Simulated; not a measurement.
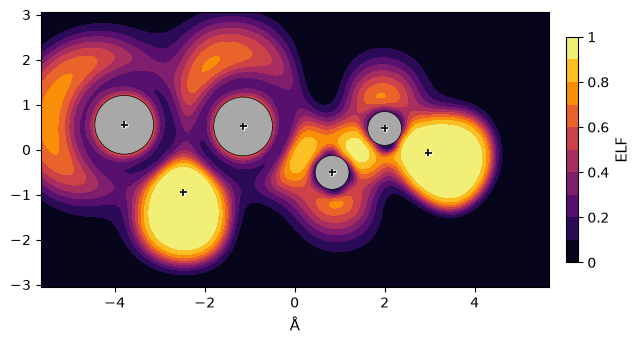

The electron localisation function on a plane through atoms (crosses mark nuclei in the plane; grey discs cover the cores).

All numbers below come from isolated molecule in a Gaussian basis; Kohn-Sham density functional theory, functional PBE0.

Candidates:
A. C2H6Sn2
B. CH2FSi (charge −1)
C. C3H8S

Which candidate gave the map?

Candidate A: C2H6Sn2 on the plane of atoms Sn4, Sn3 and H10, which holds C, Sn and H. C–C (1.53 Å): the ELF peaks at about 0.95 between the atoms, as expected for a covalent bond. C–Sn (2.23 Å): the ELF peaks at about 0.90 in the valence shell of C, 0.8 Å from its nucleus, and drops to about 0.20 between the two atoms.

Run times: 3 timed runs behind this (inputs of 5 to 12 atoms) took 2.2 to 14 s of wall time each, on 1 to 2 threads of various Intel Xeon processors. The hosts were shared with other jobs. The program was a development build.
